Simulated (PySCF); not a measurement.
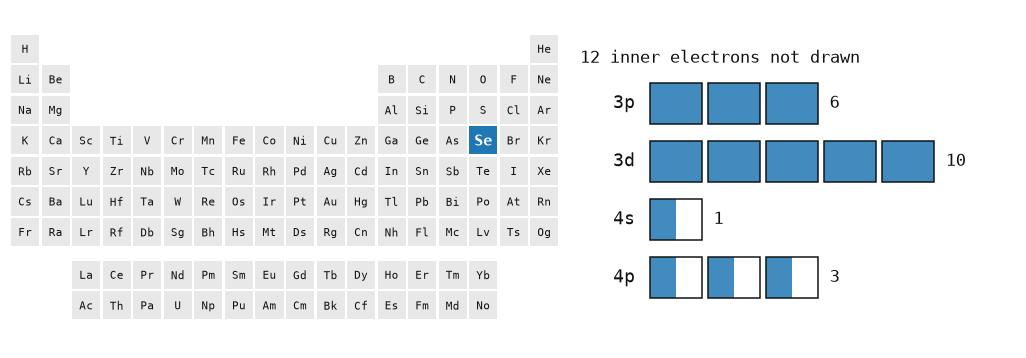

Left, the place of selenium in the periodic table; right, the outer shells of the nominal configuration: a box for each of the 2l + 1 orbitals, shaded by the share of the shell that is filled, with the electron count at the right.

Atomic calculation for Se²⁺

Se²⁺, configuration 1s2 2s2 2p6 3s2 3p6 3d10 4s1 4p3, multiplicity 5. Computed at this level: unrestricted B2PLYP, x2c-QZVPPall, spin-free X2C-1e, Gaussian nucleus (PySCF).

## Log (extracts)
```
damping factor = 0
level_shift factor = 0
DIIS = <class 'pyscf.scf.diis.CDIIS'>
diis_start_cycle = 1
diis_space = 10
diis_damp = 0
SCF conv_tol = 1e-09
SCF conv_tol_grad = None
number electrons alpha = 18  beta = 14
XC functionals = 0.53*HF + 0.47*B88, 0.73*LYP
    A. D. Becke.,  Phys. Rev. A 38, 3098 (1988)
    C. Lee, W. Yang, and R. G. Parr.,  Phys. Rev. B 37, 785 (1988)
    B. Miehlich, A. Savin, H. Stoll, and H. Preuss.,  Chem. Phys. Lett. 157, 200 (1989)
cycle= 1 E= -2428.0078945035  delta_E= -0.0065  |g|= 0.0346  |ddm|= 0.0807
cycle= 2 E= -2428.00794833925  delta_E= -5.38e-05  |g|= 0.0285  |ddm|= 0.021
cycle= 3 E= -2428.00800261653  delta_E= -5.43e-05  |g|= 0.00157  |ddm|= 0.00395
cycle= 4 E= -2428.0080027993  delta_E= -1.83e-07  |g|= 0.000327  |ddm|= 0.000885
cycle= 5 E= -2428.00800280862  delta_E= -9.32e-09  |g|= 1.51e-05  |ddm|= 0.00018
cycle= 6 E= -2428.00800280866  delta_E= -3.41e-11  |g|= 2.47e-06  |ddm|= 8.11e-06
converged SCF energy = -2428.00800280866  <S^2> = 6.0007728  2S+1 = 5.0003091
```

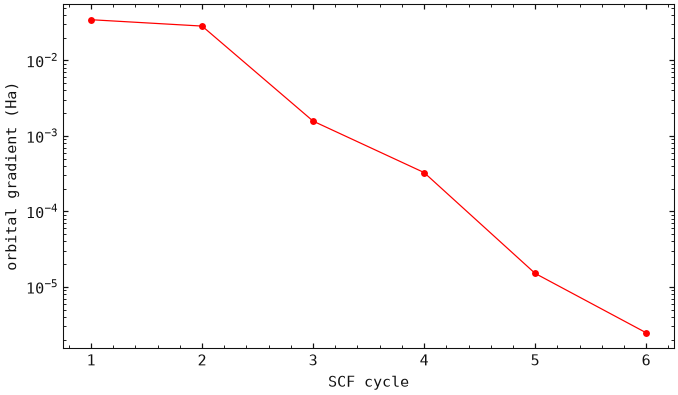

Convergence: orbital gradient against the SCF cycle. The residual falls at every step. It goes from 0.035 to 2.5×10⁻⁶ in 6 steps.

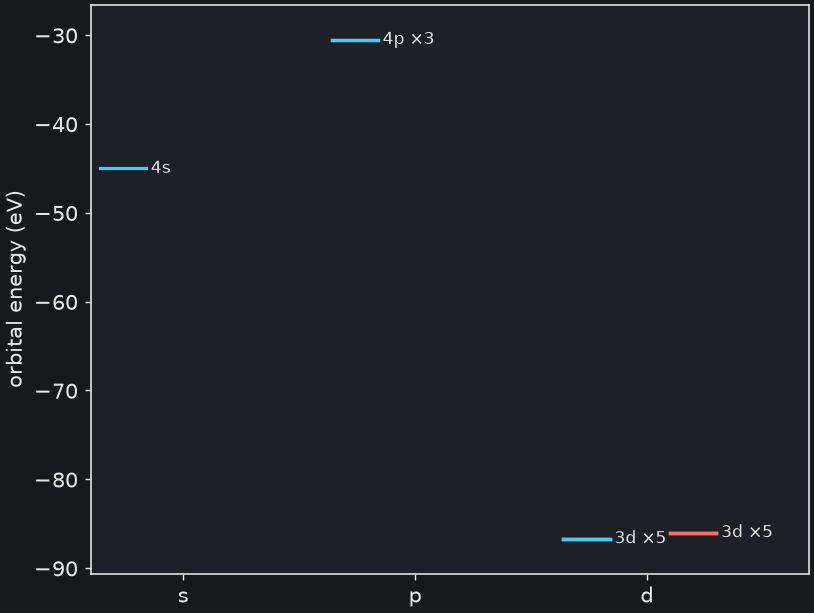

Orbital energies of the mean field, from the top down to −86.7 eV, by angular momentum, α spin at the left of each column and β at the right; ×n counts the orbitals under one label. Empty levels that the record names by l alone aren't drawn. The highest filled orbital is 4p α at −30.5 eV, the lowest empty one s β at −31.4 eV.

## Input file
```python
from pyscf import gto, scf, dft, mp, cc
import basis_set_exchange as bse
mol = gto.M(atom="Se 0 0 0", charge=2, spin=4, symmetry="D2h",
            basis=gto.basis.parse(bse.get_basis("x2c-QZVPPall", elements=["Se"], fmt="nwchem")),
            nucmod="G")
mf = dft.UKS(mol, xc="0.53*HF + 0.47*B88, 0.73*LYP").sfx2c1e()
mf.irrep_nelec = {'Ag': (6, 5), 'B1g': (1, 1), 'B2g': (1, 1), 'B3g': (1, 1), 'B1u': (3, 2), 'B2u': (3, 2), 'B3u': (3, 2)}
mf.kernel()
```

The script is an equivalent of what the driver set up; the driver started from orbitals of its own, so the log can be shorter than this script's would be, and it computed the properties (radii, ⟨L²⟩, response) afterwards. It held the occupations shell by shell, which the script's counts by irreducible representation don't always enforce. The second-order step of the double hybrid, with the core frozen, followed the SCF and isn't in the script.

## Results in brief

| quantity | value |
| --- | --- |
| outcome | converged |
| total energy | −2428.0147 hartree |
| mean-field energy | −2428.0080 hartree |
| second-order correlation (valence shells only, unscaled; the total energy holds 0.27 of it) | −0.024956 hartree |
| ⟨S²⟩ | 6.001 |
| SCF iterations | 6 |
| hardware | 1 CPU thread, shared host |
| CPU time | 2.5 s (integrals apart) |

## Remarks

This is not the ground configuration of the species.
